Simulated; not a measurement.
# BeH2 (model cell, started as CdI2 type): phonons and vibrational spectra

Wanted: phonon frequencies of BeH2 (model cell, started as CdI2 type) and what follows from them.

Program: an electronic-structure code. Level of theory: DFT PBEsol, scalar-relativistic, plane waves, PAW. Results are calculated unless marked as measured.

The structure was built from a prototype and need not be the compound's stable phase.

## 1. Starting point

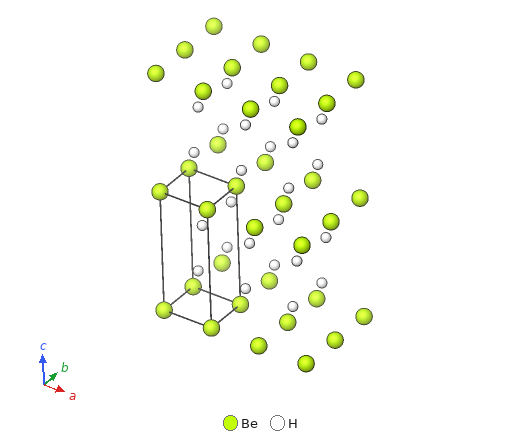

The cell as given, slightly off an axis (beryllium green, hydrogen white). 3×2×2 cells are drawn. Some periodic images of atoms are drawn too.

Structure file:

```cif
data_structure
_symmetry_space_group_name_H-M 'P 1'
_symmetry_Int_Tables_number 1
_cell_length_a 2.6825
_cell_length_b 2.6825
_cell_length_c 4.3457
_cell_angle_alpha 90.000
_cell_angle_beta 90.000
_cell_angle_gamma 120.000
_cell_volume 27.08
loop_
_atom_site_label
_atom_site_type_symbol
_atom_site_fract_x
_atom_site_fract_y
_atom_site_fract_z
_atom_site_occupancy
Be1 Be 0.00000 0.00000 0.00000 1
H2 H 0.33333 0.66667 0.25000 1
H3 H 0.66667 0.33333 0.75000 1
```

## 2. Rough relaxation

The start is far from rest, so a relaxation with loose tolerances brings it close first.

Input file input.yaml:

```yaml
crystal:
  lattice:
    - [2.6825, 0.0, 0.0]
    - [-1.34125, 2.32311, 0.0]
    - [0.0, 0.0, 4.34565]
  atoms:
    - { symbol: Be, position: [0.0, 0.0, 0.0] }
    - { symbol: H, position: [0.333333, 0.666667, 0.25] }
    - { symbol: H, position: [0.666667, 0.333333, 0.75] }
kpoints:
  mp_grid: { grid: [9, 9, 6] }
hamiltonian:
  xc: pbesol
scf:
  occupations: { method: gaussian, width: 0.1 }
output:
  forces: true
  stress: true
  eigenvalues: true
relax:
  adjacent_minimum: "off"
  f_tol: 0.05
  max_steps: 80
  cell: { stress_tol: 0.5 }
```

Launch:

```
> dft run input.yaml --threads 4 --pin off --max-ram 7168MiB --backend cpu --events-out ev --progress --plain --runs-dir out
```

Numbers of over 12 decimals in the logs are rounded to 6 here.

The program printed:

```text
[...]
F+E_penalty+E_count = -121.56002645 eV   max|allowed force component| = 2.168e-4 eV/Å   (the final SCF, on the basis selected at the relaxed cell)
  cell:  # Å, volume = 19.3169 Å³
    - [2.314166, 0, 0]
    - [-1.157083, 2.004127, 0]
    - [0, 0, 4.165035]
  atoms:
    - { symbol: Be, position: [0, 0, -2.661241281092291e-19] }
    - { symbol: H, position: [0.333333, 0.666667, 0.211606] }
    - { symbol: H, position: [0.666667, 0.333333, 0.788394] }
[key lines of the parts left out:]
SCF converged after 4 iterations
Free energy (F): -121.560026 eV
Fermi energy:    2.814227 eV
P = ⅓ Tr σ = -0.3327 GPa (-3.327 kbar)
```

Wall time 9.4 s (4 threads of Arm Neoverse N1, shared host); peak memory 0.28 GiB; 9.4 s of CPU time.

The steps of the relaxation:

```tsv
step	energy less that of the first step (eV)	largest force component (eV/Å)	pressure (GPa)	volume (Å³)
1	0.0000	1.2579	-20.40	27.08
2	-0.6466	0.4620	-13.78	23.74
3	-0.8796	0.0710	-6.58	21.23
4	-0.9374	0.0133	1.38	18.98
5	-0.9391	0.0008	-0.23	19.32
6*	-0.9359	0.0002	-0.33	19.32
```

Relaxation steps marked * repeat the geometry before them on a plane-wave basis chosen anew for their cell, so energy and pressure can jump there.

The run keeps the 12 symmetry operations that it works with, so distortions that break them were not tested.

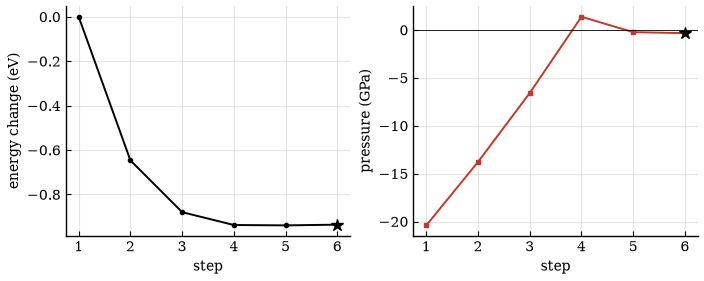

Energy and pressure along the relaxation. Stars mark steps on a basis chosen anew.

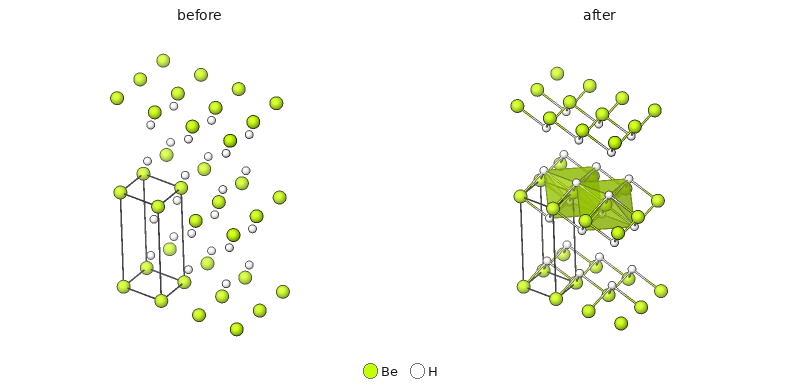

Before and after, at one scale. Bonds to atoms that aren't drawn are left out.

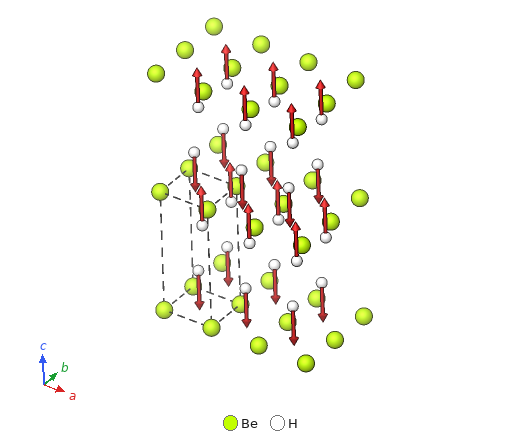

Displacements in the relaxation, exaggerated, measured against the changing cell; the longest in the cell stands for 0.16 Å. 3×2×2 cells are drawn. Some periodic images of atoms are drawn too.

```tsv
cell as run	before	after	change
a (Å)	2.683	2.314	-13.7 %
b (Å)	2.682	2.314	-13.7 %
c (Å)	4.346	4.165	-4.2 %
volume (Å³/atom)	9.03	6.44	-28.7 %
```

The atoms that moved most (Å, as changes of fractional coordinates times the final cell):

```tsv
atom	dx	dy	dz	length
H3	0.000	0.000	0.160	0.160
H2	0.000	0.000	-0.160	0.160
```

The relaxed structure:

```cif
data_structure
_symmetry_space_group_name_H-M 'P 1'
_symmetry_Int_Tables_number 1
_cell_length_a 2.3142
_cell_length_b 2.3142
_cell_length_c 4.1650
_cell_angle_alpha 90.000
_cell_angle_beta 90.000
_cell_angle_gamma 120.000
_cell_volume 19.32
loop_
_atom_site_label
_atom_site_type_symbol
_atom_site_fract_x
_atom_site_fract_y
_atom_site_fract_z
_atom_site_occupancy
Be1 Be 0.00000 0.00000 0.00000 1
H2 H 0.33333 0.66667 0.21161 1
H3 H 0.66667 0.33333 0.78839 1
```

This step gave:

```
pressure           : -0.3327 GPa
gap on the k-mesh  : 3.955 eV
volume per atom    : 6.439 Å³
direct gap on mesh : 4.108 eV
```

In this step the volume went from 9.03 to 6.44 Å³/atom.

## 3. Relaxation

Harmonic phonons are second derivatives at a point where the forces vanish, and they are wanted at zero stress, so atoms and cell are relaxed first.

Input file input.yaml:

```yaml
crystal:
  lattice:
    - [2.3141663038, 0.0, 0.0]
    - [-1.1570831519, 2.0041268077, 0.0]
    - [0.0, 0.0, 4.1650349327]
  atoms:
    - { symbol: Be, position: [0.0, 0.0, 0.0] }
    - { symbol: H, position: [0.3333333333, 0.6666666667, 0.2116056241] }
    - { symbol: H, position: [0.6666666667, 0.3333333333, 0.7883943759] }
kpoints:
  mp_grid: { grid: [12, 12, 6] }
hamiltonian:
  xc: pbesol
scf:
  occupations: { method: gaussian, width: 0.02 }
output:
  forces: true
  stress: true
  eigenvalues: true
  write_density: true
  write_potential: true
  elf: true
  volumetric_format: npy
relax:
  adjacent_minimum: "off"
  f_tol: 0.005
  max_steps: 80
  cell: { stress_tol: 0.05 }
```

The program printed:

```text
[...]
Crystal: 3 atoms, lattice volume = 19.317 Å³
Basis set: ecut = 420 eV, 373 PW (Γ), exchange–correlation on 32×32×60 points (8 copies of the dense FFT grid, shifted against one another)
Bands: 6, of which v1, the nominal top of the filled ones, is band 2 counted from 1 (1 counted from 0)
Symmetry: 12 space group operations
[...]
k-points: 100 of 864
[...]
SCF iter   1: F=—  HF=-121.560298 eV  |F-HF|=—  |Δ(HF+E_count)|=         —  Δρ=6.65e-3  dr2=4.80e-3  ethr=1.77e-3  ⟨swp⟩=6.2  Hψ=5646  notcnv=0
[...]
SCF iter   6: F=-121.559450 eV  HF=-121.559450 eV  |F-HF|=1.18e-10  |Δ(HF+E_count)|=  3.41e-10  Δρ=8.21e-7  dr2=2.05e-10  ethr=7.70e-11  ⟨swp⟩=4.6  Hψ=2337  notcnv=0
SCF 1 converged in 6 iterations: F = -121.559450 eV  dr2 = 2.05e-10
[...]
relax step   1: F+E_penalty+E_count = -121.55945038 eV  Δ(F+E_penalty+E_count) = +0.000e0 eV  max|allowed force component| = 1.967e-4 eV/Å  Δτ_max = 0.0000 Å  P = -0.321 GPa  Ω = 19.317 Å³  (6 SCF iters, dr2 threshold 1.00e-7 eV, accepted)
Crystal: 3 atoms, lattice volume = 19.198 Å³
[...]
SCF iter   3: F=-121.559766 eV  HF=-121.559766 eV  |F-HF|=1.99e-8  |Δ(HF+E_count)|=   3.15e-6  Δρ=1.71e-5  dr2=3.47e-8  ethr=7.50e-9  ⟨swp⟩=6.8  Hψ=3180  notcnv=0
SCF 2 converged in 3 iterations: F = -121.559766 eV  dr2 = 3.47e-8
relax step   2: F+E_penalty+E_count = -121.55976574 eV  Δ(F+E_penalty+E_count) = -3.154e-4 eV  max|allowed force component| = 6.978e-3 eV/Å  Δτ_max = 0.0050 Å  P = -0.167 GPa  Ω = 19.198 Å³  energy of the carried Pulay correction = +1.657e-4 eV  (3 SCF iters, dr2 threshold 3.00e-7 eV, accepted)
Crystal: 3 atoms, lattice volume = 19.043 Å³
[...]
SCF iter   4: F=-121.560078 eV  HF=-121.560078 eV  |F-HF|=9.14e-9  |Δ(HF+E_count)|=   4.19e-8  Δρ=1.12e-5  dr2=1.13e-8  ethr=4.60e-9  ⟨swp⟩=8.8  Hψ=3810  notcnv=0
SCF 3 converged in 4 iterations: F = -121.560078 eV  dr2 = 1.13e-8
[...]
relax step   3: F+E_penalty+E_count = -121.56007842 eV  Δ(F+E_penalty+E_count) = -3.127e-4 eV  max|allowed force component| = 2.657e-3 eV/Å  Δτ_max = 0.0047 Å  P = +0.079 GPa  Ω = 19.043 Å³  energy of the carried Pulay correction = +3.861e-4 eV  (4 SCF iters, dr2 threshold 1.84e-7 eV, accepted)
[...]
relax step   4: F+E_penalty+E_count = -121.56016045 eV  Δ(F+E_penalty+E_count) = -8.204e-5 eV  max|allowed force component| = 2.137e-4 eV/Å  Δτ_max = 0.0026 Å  P = +0.044 GPa  Ω = 19.000 Å³  energy of the carried Pulay correction = +4.500e-4 eV  (4 SCF iters, dr2 threshold 4.32e-8 eV, accepted)
[...]
relax step   5: F+E_penalty+E_count = -121.56016725 eV  Δ(F+E_penalty+E_count) = -6.801e-6 eV  max|allowed force component| = 2.272e-5 eV/Å  Δτ_max = 0.0004 Å  P = +0.001 GPa  Ω = 18.999 Å³  energy of the carried Pulay correction = +4.534e-4 eV  (3 SCF iters, dr2 threshold 1.35e-8 eV, accepted)
[...]
SCF iter   4: F=-121.559719 eV  HF=-121.559719 eV  |F-HF|=1.38e-11  |Δ(HF+E_count)|=  3.10e-11  Δρ=3.04e-7  dr2=8.72e-12  ethr=1.00e-12  ⟨swp⟩=4.1  Hψ=2215  notcnv=0
SCF 6 converged in 4 iterations: F = -121.559719 eV  dr2 = 8.72e-12
relax step   6: F+E_penalty+E_count = -121.55971904 eV  Δ(F+E_penalty+E_count) = +4.482e-4 eV  max|allowed force component| = 1.980e-4 eV/Å  Δτ_max = 0.0000 Å  P = -0.018 GPa  Ω = 18.999 Å³  stress off target by 3.40e-2 GPa  SCF on the basis re-selected at this cell (its energy is not comparable with the rows above)  (4 SCF iters)
[...]
SCF converged after 4 iterations
Free energy (F): -121.559719 eV
[...]
Internal energy: -121.559719 eV  (E = F + TS)
E sigma→0 (E₀):  -121.559719 eV
Fermi energy:    3.023357 eV
[...]
--- Forces (eV/Å), atoms counted from 1 ---
  atom   1  Be     0.00000000     0.00000000     0.00000000
  atom   2  H     -0.00000000     0.00000000     0.00019802
  atom   3  H      0.00000000    -0.00000000    -0.00019802
  max |Σ_I F_I| component: 0.00e0 eV/Å
--- Stress (GPa, compression-positive) ---
       -0.009291      -0.000000      -0.000000
        0.000000      -0.009291       0.000000
       -0.000000       0.000000      -0.033993
  P = ⅓ Tr σ = -0.0175 GPa (-0.175 kbar)
--- Band table (eV; the first three rows and the last of 100) ---
[...]
--- Relaxed structure (5 steps of the walk, 5 accepted, 1 SCFs on fresh bases) ---
[...]
cell:  # Å, volume = 18.9989 Å³
    - [2.310276, 0, -2.5399284543312396e-18]
    - [-1.155138, 2.000758, 1.2699642271656198e-18]
    - [-4.571361496969846e-18, 0, 4.110273]
  atoms:
    - { symbol: Be, position: [0, 0, 0.0] }
    - { symbol: H, position: [0.333333, 0.666667, 0.214639] }
    - { symbol: H, position: [0.666667, 0.333333, 0.785361] }
```

The job ended after 9.9 s (4 threads; peak memory 0.29 GiB).

Step by step:

```tsv
step	energy less that of the first step (eV)	largest force component (eV/Å)	pressure (GPa)	volume (Å³)
1	0.0000	0.0002	-0.32	19.32
2	-0.0003	0.0070	-0.17	19.20
3	-0.0006	0.0027	0.08	19.04
4	-0.0007	0.0002	0.04	19.00
5	-0.0007	0.0000	0.00	19.00
6*	-0.0003	0.0002	-0.02	19.00
```

Relaxation steps marked * repeat the geometry before them on a plane-wave basis chosen anew for their cell, so energy and pressure can jump there.

Forces are held to the 12 operations that the run works with; a distortion that breaks them can't arise in this run.

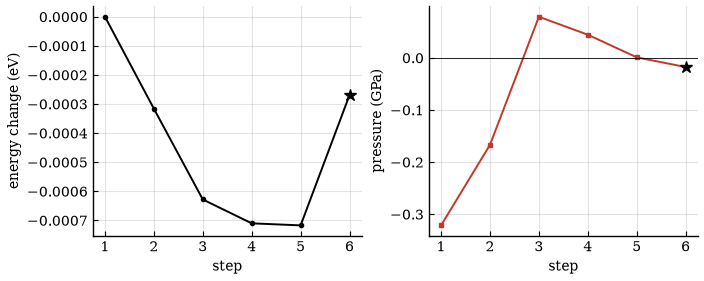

Energy and pressure along the relaxation. Stars mark steps on a basis chosen anew.

```tsv
conventional cell, symmetrised	before	after	change
a (Å)	2.314	2.310	-0.2 %
b (Å)	2.314	2.310	-0.2 %
c (Å)	4.165	4.110	-1.3 %
volume (Å³/atom)	6.44	6.33	-1.6 %
```

The atoms that moved most (Å, as changes of fractional coordinates times the final cell):

```tsv
atom	dx	dy	dz	length
H3	0.000	0.000	-0.012	0.012
H2	0.000	0.000	0.012	0.012
```

Final coordinates:

```xyz
3
Lattice="2.3103 0.0000 0.0000 -1.1551 2.0008 0.0000 0.0000 0.0000 4.1103" Properties=species:S:1:pos:R:3 pbc="T T T"
Be    0.0000    0.0000    0.0000
H     0.0000    1.3338    0.8822
H     1.1551    0.6669    3.2280
```

This step gave:

```
pressure           : -0.01752 GPa
gap on the k-mesh  : 3.823 eV
volume per atom    : 6.333 Å³
direct gap on mesh : 4.200 eV
```

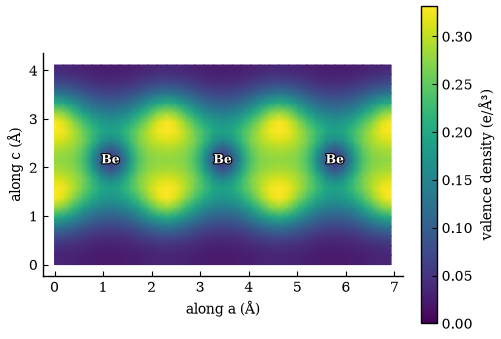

Valence density in the ac plane at fractional y = 0.000, with atoms of Be within 0.2 Å of it. It is the smooth field of the valence electrons, not physical close to the nuclei. The map starts off the cell's origin, so that atoms lie inside it.

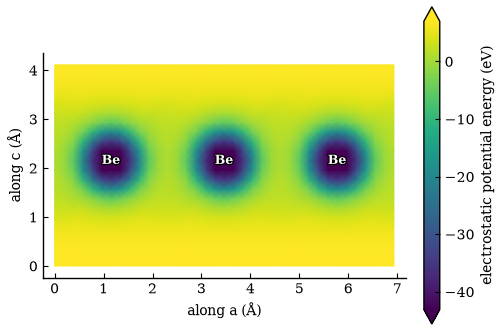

Electrostatic potential energy in the ac plane at fractional y = 0.000, with atoms of Be within 0.2 Å of it. With pseudopotentials it is smooth inside the atoms' cores, unlike the true potential. The map starts off the cell's origin, so that atoms lie inside it.

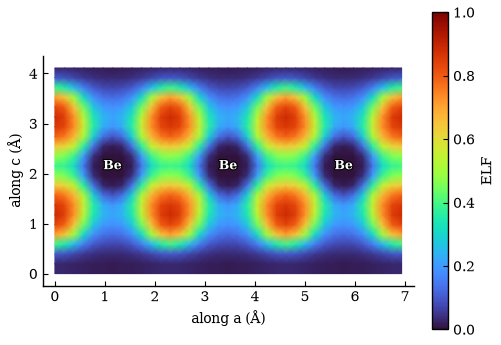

ELF in the ac plane at fractional y = 0.000, with atoms of Be within 0.2 Å of it. It is the smooth field of the valence electrons, not physical close to the nuclei. The map starts off the cell's origin, so that atoms lie inside it.

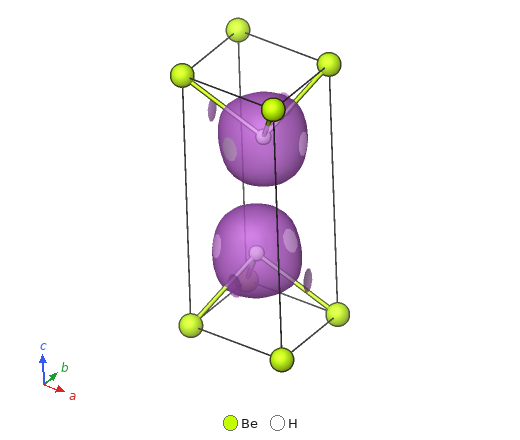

Surface of ELF = 0.85. Bonds to atoms that aren't drawn are left out.

In this step the volume went from 6.44 to 6.33 Å³/atom.

## 4. Relaxing to small forces for the phonons

Phonons need a cell at rest on their own settings, so the relaxation is repeated with tight tolerances on forces and stress on the k mesh and occupations of the first response run.

Input file input.yaml:

```yaml
crystal:
  lattice:
    - [2.3102763441, 0.0, 0.0]
    - [-1.1551381721, 2.0007580038, 0.0]
    - [0.0, 0.0, 4.1102733337]
  atoms:
    - { symbol: Be, position: [0.0, 0.0, 0.0] }
    - { symbol: H, position: [0.3333333333, 0.6666666667, 0.2146392683] }
    - { symbol: H, position: [0.6666666667, 0.3333333333, 0.7853607317] }
kpoints:
  mp_grid: { grid: [12, 12, 6] }
hamiltonian:
  xc: pbesol
scf:
  occupations: { method: fixed }
output:
  forces: true
  stress: true
  eigenvalues: true
relax:
  adjacent_minimum: "off"
  f_tol: 0.001
  max_steps: 60
  cell: { stress_tol: 0.01 }
```

The program printed:

```text
[...]
Crystal: 3 atoms, lattice volume = 18.999 Å³
Basis set: ecut = 420 eV, 373 PW (Γ), exchange–correlation on 32×32×60 points (8 copies of the dense FFT grid, shifted against one another)
Bands: 6, of which v1, the nominal top of the filled ones, is band 2 counted from 1 (1 counted from 0)
Symmetry: 12 space group operations
[...]
k-points: 100 of 864
[...]
--- Band table (eV; the first three rows and the last of 100) ---
[...]
--- Relaxed structure (3 steps of the walk, 3 accepted, 1 SCFs on fresh bases) ---
[...]
cell:  # Å, volume = 18.9609 Å³
    - [2.310162, 2.886608110321164e-11, 0]
    - [-1.155081, 2.000659, 0]
    - [0, 0, 4.102460]
  atoms:
    - { symbol: Be, position: [0, 0, 0] }
    - { symbol: H, position: [0.333333, 0.666667, 0.215050] }
    - { symbol: H, position: [0.666667, 0.333333, 0.784950] }
[key lines of the parts left out:]
SCF converged after 5 iterations
Free energy (F): -121.559716 eV
Fermi energy:    1.129475 eV
P = ⅓ Tr σ = -0.0013 GPa (-0.013 kbar)
```

Wall time 7.5 s (4 threads); peak memory 0.28 GiB; 7.6 s of CPU time.

Step by step:

```tsv
step	energy less that of the first step (eV)	largest force component (eV/Å)	pressure (GPa)	volume (Å³)
1	0.0000	0.0002	-0.02	19.00
2	0.0000	0.0002	-0.01	18.99
3	-0.0001	0.0002	0.00	18.96
4*	0.0000	0.0002	0.00	18.96
```

Relaxation steps marked * repeat the geometry before them on a plane-wave basis chosen anew for their cell, so energy and pressure can jump there.

The run keeps the 12 symmetry operations that it works with, so distortions that break them were not tested.

```tsv
conventional cell, symmetrised	before	after	change
a (Å)	2.310	2.310	-0.0 %
b (Å)	2.310	2.310	-0.0 %
c (Å)	4.110	4.102	-0.2 %
volume (Å³/atom)	6.33	6.32	-0.2 %
```

Final coordinates:

```
Be H
1.0
     2.31016    0.00000    0.00000
    -1.15508    2.00066    0.00000
     0.00000    0.00000    4.10246
Be H
1 2
Direct
  0.00000 0.00000 0.00000
  0.33333 0.66667 0.21505
  0.66667 0.33333 0.78495
```

This step gave:

```yaml
pressure: -0.001341 GPa
gap_on_the_k_mesh: 3.815 eV
volume_per_atom: 6.320 Å³
direct_gap_on_mesh: 4.194 eV
```

The largest force component left is 0.22 meV/Å and the pressure is -0.001 GPa, within the tolerances set. The cell now holds 6.32 Å³/atom.

[end of part 1 of 3]

[Logs are printed without paths, hosts, clocks, repeated set-up lines and the standing remarks that a program may print on its own settings, such as how far it seeks lower states.]

[Hosts, paths, dates, database ids (printed as entryN), source tags and the programs' standing remarks are cut or masked in the printed files.]
